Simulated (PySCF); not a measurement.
## Run report: C$_{2}$H$_{8}$N$_{2}$O$_{2}$Si$_{2}$, NMR shielding calculation

C$_{2}$H$_{8}$N$_{2}$O$_{2}$Si$_{2}$, computed with GIAO OLYP/pcSseg-1 NMR shielding, non-relativistic, gas phase (PySCF 2.14.0).

Some settings of this run were made unusual or wrong on purpose. The geometry comes from this level: GFN2-xTB, altered.

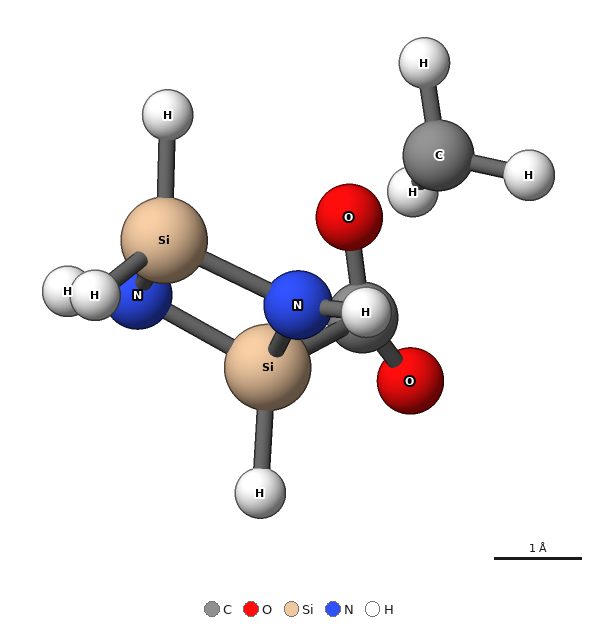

**Figure 1.** The input geometry (ball-and-stick view, seen at a tilt). Sticks are drawn by distance; a stretched bond gets none, so the picture shows separate pieces.

**Outcome**

| quantity | value |
| --- | --- |
| outcome | converged |
| total energy | −919.791234 hartree |
| HOMO | −5.18 eV |
| LUMO | −2.23 eV |
| dipole moment | 2.26 D |
| isotropic shielding, C | 21.5 to 99.7 ppm |
| isotropic shielding, O | −69.8 to 55.6 ppm |
| isotropic shielding, Si | 366.2 to 369.0 ppm |
| isotropic shielding, N | 239.6 to 240.2 ppm |
| isotropic shielding, H | 25.6 to 31.9 ppm |
| hardware | 1 CPU thread, shared host |
| wall time | 47 s |
| peak memory | 0.77 GiB |

**Diagnosis**

Some settings of this run were drawn to be unusual or wrong. It converged; results that depend on the unusual settings are not reference values.

**Input**
```
{"job": {"kind": "nmr", "xc": "OLYP", "basis": "pcSseg-1", "pop": true, "scf": {"max_cycle": 73}}, "charge": 0, "multiplicity": 1}
C      2.923272     0.553262    -0.090596
O      1.095570     0.262626    -0.063908
C      1.097919    -0.883613     0.288026
O      1.849367    -1.781271     0.585915
Si    -0.806198    -1.021452     0.264534
N     -1.652498     0.252228     1.087003
Si    -2.526186     0.844386    -0.300325
N     -1.587385    -0.360218    -1.138533
H      3.321771     0.530239     0.925844
H      3.073803     1.533143    -0.536249
H      3.419513    -0.221736    -0.678763
H     -1.191396    -2.383674     0.622909
H     -1.713919     0.491551     2.058349
H     -3.952846     0.539257    -0.260452
H     -2.212126     2.220184    -0.666484
H     -1.568036    -0.633039    -2.102521
```

The first line tells a small driver script what to run in PySCF; the rest is the geometry in Å.

Run as:
```bash
OMP_NUM_THREADS=1 python <driver script> task.json out
```

**What the program printed**
```
final grid: 133648 points
cycle   1  E = -919.5122065812  dE =  1.227e+00  |g| = 1.171e+00  |ddm| = 3.859e+00
cycle   2  E = -917.4319400592  dE =  2.080e+00  |g| = 2.985e+00  |ddm| = 3.701e+00
cycle   3  E = -919.4139399468  dE = -1.982e+00  |g| = 1.331e+00  |ddm| = 3.357e+00
cycle   4  E = -919.7776664331  dE = -3.637e-01  |g| = 2.092e-01  |ddm| = 8.555e-01
cycle   5  E = -919.7549401947  dE =  2.273e-02  |g| = 3.660e-01  |ddm| = 5.676e-01
cycle   6  E = -919.7903594371  dE = -3.542e-02  |g| = 5.662e-02  |ddm| = 3.981e-01
cycle   7  E = -919.7911200429  dE = -7.606e-04  |g| = 1.937e-02  |ddm| = 8.789e-02
cycle   8  E = -919.7912252079  dE = -1.052e-04  |g| = 6.382e-03  |ddm| = 2.721e-02
cycle   9  E = -919.7912330067  dE = -7.799e-06  |g| = 2.116e-03  |ddm| = 6.611e-03
cycle  10  E = -919.7912340185  dE = -1.012e-06  |g| = 4.235e-04  |ddm| = 2.430e-03
cycle  11  E = -919.7912340589  dE = -4.040e-08  |g| = 1.126e-04  |ddm| = 5.490e-04
cycle  12  E = -919.7912340608  dE = -1.921e-09  |g| = 8.292e-05  |ddm| = 2.021e-04
cycle  13  E = -919.7912340622  dE = -1.353e-09  |g| = 1.256e-05  |ddm| = 6.853e-05
cycle  14  E = -919.7912340620  dE =  1.139e-10  |g| = 2.697e-05  |ddm| = 3.051e-05
converged SCF energy = -919.7912340620

GIAO shielding tensors (ppm)
atom      isotropic    diamagn.    paramagn.     s11        s22        s33       span
  0 C       99.675     240.880    -141.205     41.139     78.808    179.077    137.938
  1 O       55.598     396.331    -340.733    -30.442     41.266    155.971    186.413
  2 C       21.490     263.897    -242.407    -50.925     33.212     82.181    133.106
  3 O      -69.790     407.166    -476.955   -223.805    -47.850     62.285    286.090
  4 Si     368.959     881.687    -512.727    328.935    381.854    396.089     67.154
  5 N      240.169     322.250     -82.081    198.888    242.380    279.238     80.350
  6 Si     366.191     881.636    -515.445    333.323    357.487    407.763     74.441
  7 N      239.561     322.492     -82.931    198.861    240.958    278.863     80.002
  8 H       26.996      27.852      -0.857     23.320     25.101     32.566      9.246
  9 H       27.545      28.859      -1.314     25.375     26.173     31.086      5.710
 10 H       26.000      27.638      -1.638     21.511     24.734     31.756     10.245
 11 H       25.770      28.770      -3.000     22.081     24.152     31.075      8.994
 12 H       31.893      33.088      -1.195     25.327     26.538     43.814     18.487
 13 H       25.575      28.081      -2.507     22.491     22.940     31.293      8.802
 14 H       25.683      30.454      -4.771     22.370     23.394     31.285      8.915
 15 H       31.897      33.237      -1.340     25.381     26.573     43.739     18.358
```

Hardware used: one thread of Arm Neoverse V1. The machine was shared with other jobs.
